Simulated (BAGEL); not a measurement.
# GaBH4O (SMILES O[BH][GaH2]): HF/3-21G (density fitting with qzvpp-jkfit)

Aim: the energy change on altering one bond length of GaBH4O at HF/3-21G (density fitting with qzvpp-jkfit), from 2 runs. 

The results are computed with BAGEL 1.2.2.

10 further runs of the same task are left out: 9 that didn't finish, 1 set aside as unsound or not needed.

### Step 1. The system as given

GaBH4O has 7 atoms, charge 0, and is taken as a singlet. SMILES: `O[BH][GaH2]`. The shape comes from GFN2-xTB, which is rough for such elements, and wasn't checked as a minimum. This is one conformer, not always the lowest.

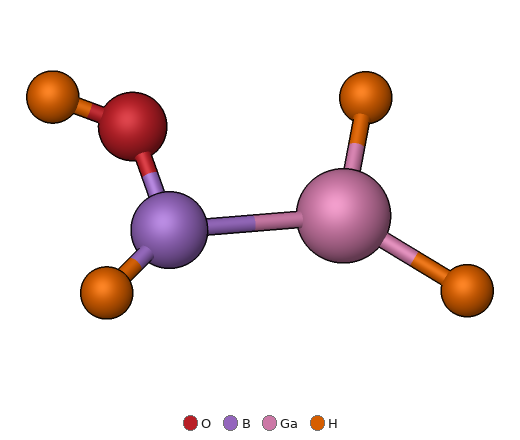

The structure, seen from a chosen angle (oxygen red, boron purple, gallium pink, hydrogen orange).

### Step 2. A single-point energy at HF/3-21G (density fitting with qzvpp-jkfit)

File hf.json:

```json
{ "bagel" : [

{
  "title" : "molecule",
  "basis" : "3-21g",
  "df_basis" : "qzvpp-jkfit",
  "angstrom" : true,
  "geometry" : [
    { "atom" : "O", "xyz" : [   -1.281690,    0.100570,   -0.442530 ] },
    { "atom" : "B", "xyz" : [   -0.125250,   -0.406640,   -0.862950 ] },
    { "atom" : "Ga", "xyz" : [    0.958210,    0.184250,    0.836190 ] },
    { "atom" : "H", "xyz" : [   -2.092440,    0.040040,   -0.958640 ] },
    { "atom" : "H", "xyz" : [   -0.012120,   -0.966860,   -1.897040 ] },
    { "atom" : "H", "xyz" : [    0.086270,    0.997300,    1.907020 ] },
    { "atom" : "H", "xyz" : [    2.467020,    0.051340,    1.417950 ] }
  ]
},
{
  "title" : "hf"
},
{
  "title" : "print",
  "file" : "orbitals.molden",
  "orbitals" : true
}

]}
```

Launch:

```bash
$ BAGEL_NUM_THREADS=1 BAGEL hf.json > hf.out
```

Standard output:

```text
* using 1 threads per process

  ===============================================================
  ===============================================================

  *** Geometry ***

  { "atom" : "O", "xyz" : [     -2.422043,      0.190050,     -0.836261 ] },
  { "atom" : "B", "xyz" : [     -0.236688,     -0.768438,     -1.630739 ] },
  { "atom" : "Ga", "xyz" : [      1.810754,      0.348182,      1.580170 ] },
  { "atom" : "H", "xyz" : [     -3.954139,      0.075665,     -1.811567 ] },
  { "atom" : "H", "xyz" : [     -0.022903,     -1.827101,     -3.584886 ] },
  { "atom" : "H", "xyz" : [      0.163027,      1.884624,      3.603746 ] },
  { "atom" : "H", "xyz" : [      4.661992,      0.097019,      2.679537 ] },

  Number of auxiliary basis functions:      490

  Since a DF basis is specified, we compute 2- and 3-index integrals:
    o Being stored without compression. Storage requirement is 0.009 GB

  Number of basis functions:       48
  Number of electrons      :       48

    * METHOD: MOLECULE                             0.37

  *** RHF ***

  === Nuclear Repulsion ===
   150.9249926793

      * DIIS with orbital gradients will be used.

  === RHF iteration (3-21g) ===
      0      -2015.02787308          0.02287600           0.06
      1      -2015.09615238          0.01414019           0.05
      2      -2015.12321616          0.00160872           0.05
      3      -2015.12424071          0.00017413           0.06
      4      -2015.12425943          0.00002744           0.06
      5      -2015.12425991          0.00000622           0.06
      6      -2015.12425994          0.00000173           0.05
      7      -2015.12425994          0.00000042           0.04
      8      -2015.12425994          0.00000012           0.05
      9      -2015.12425994          0.00000006           0.05
     10      -2015.12425994          0.00000002           0.05
     11      -2015.12425994          0.00000000           0.06
    * SCF iteration converged.

    * Permanent dipole moment:
           (    0.840208,     0.309822,     1.024001) a.u.

    * METHOD: HF                                   0.88

    * METHOD: PRINT                                0.01

  ===============================================================
```

Wall time 1.6 s (1 thread of Intel Xeon Platinum 8259CL at 2.50GHz (Skylake/Cascade Lake), shared host); peak memory 0.08 GiB.

### Step 3. The distorted shape at the same level

File calc.json:

```json
{ "bagel" : [

{
  "title" : "molecule",
  "basis" : "3-21g",
  "df_basis" : "qzvpp-jkfit",
  "angstrom" : true,
  "geometry" : [
    { "atom" : "O", "xyz" : [   -1.020081,   -0.143370,   -0.763812 ] },
    { "atom" : "B", "xyz" : [    0.136359,   -0.650580,   -1.184232 ] },
    { "atom" : "Ga", "xyz" : [    1.219819,   -0.059690,    0.514908 ] },
    { "atom" : "H", "xyz" : [   -1.830831,   -0.203900,   -1.279922 ] },
    { "atom" : "H", "xyz" : [    0.249489,   -1.210800,   -2.218322 ] },
    { "atom" : "H", "xyz" : [    0.086270,    0.997300,    1.907020 ] },
    { "atom" : "H", "xyz" : [    2.728629,   -0.192600,    1.096668 ] }
  ]
},
{
  "title" : "hf"
},
{
  "title" : "print",
  "file" : "orbitals.molden",
  "orbitals" : true
}

]}
```

Launch:

```bash
$ BAGEL_NUM_THREADS=1 BAGEL calc.json > calc.out
```

Standard output:

```text
* using 1 threads per process

  ===============================================================
  ===============================================================

  *** Geometry ***

  { "atom" : "O", "xyz" : [     -1.927674,     -0.270930,     -1.443395 ] },
  { "atom" : "B", "xyz" : [      0.257681,     -1.229418,     -2.237874 ] },
  { "atom" : "Ga", "xyz" : [      2.305124,     -0.112798,      0.973035 ] },
  { "atom" : "H", "xyz" : [     -3.459769,     -0.385315,     -2.418702 ] },
  { "atom" : "H", "xyz" : [      0.471466,     -2.288080,     -4.192021 ] },
  { "atom" : "H", "xyz" : [      0.163027,      1.884624,      3.603746 ] },
  { "atom" : "H", "xyz" : [      5.156362,     -0.363961,      2.072402 ] },

  Number of auxiliary basis functions:      490

  Since a DF basis is specified, we compute 2- and 3-index integrals:
    o Being stored without compression. Storage requirement is 0.009 GB

  Number of basis functions:       48
  Number of electrons      :       48

    * METHOD: MOLECULE                             0.37

  *** RHF ***

  === Nuclear Repulsion ===
   148.3068347853

      * DIIS with orbital gradients will be used.

  === RHF iteration (3-21g) ===
      0      -2014.98611888          0.02341058           0.05
      1      -2015.06095118          0.01462214           0.04
      2      -2015.09020758          0.00173435           0.04
      3      -2015.09146235          0.00021004           0.04
      4      -2015.09149118          0.00003759           0.05
      5      -2015.09149208          0.00000913           0.05
      6      -2015.09149213          0.00000258           0.04
      7      -2015.09149214          0.00000042           0.05
      8      -2015.09149214          0.00000010           0.06
      9      -2015.09149214          0.00000003           0.05
     10      -2015.09149214          0.00000001           0.04
     11      -2015.09149214          0.00000000           0.04
    * SCF iteration converged.

    * Permanent dipole moment:
           (    0.572283,     0.584626,     1.396707) a.u.

    * METHOD: HF                                   0.78

    * METHOD: PRINT                                0.01

  ===============================================================
```

It took 1.5 s on 1 thread of Intel Xeon Platinum 8259CL at 2.50GHz (Skylake/Cascade Lake), shared host; peak memory 0.082 GiB.

### Step 4. Summary of results

Level: HF/3-21G (density fitting with qzvpp-jkfit).

```
                                                          quantity           value
                                         first shape: total energy  -2015.12426 Eh
                                        first shape: dipole moment          3.46 D
                                          first shape: HOMO energy        -9.59 eV
                                          first shape: LUMO energy         0.97 eV
                                        first shape: HOMO–LUMO gap        10.56 eV
                                     distorted shape: total energy  -2015.09149 Eh
                                    distorted shape: dipole moment          4.11 D
                                      distorted shape: HOMO energy        -9.11 eV
                                      distorted shape: LUMO energy         0.77 eV
                                    distorted shape: HOMO–LUMO gap         9.88 eV
energy change with the Ga3–H6 bond stretched from 1.603 to 2.083 Å        0.892 eV
```

With the Ga3–H6 bond stretched from 1.603 to 2.083 Å the energy rises by 0.89 eV (86.0 kJ/mol). The first shape isn't relaxed at this level, so the change isn't measured from a minimum.
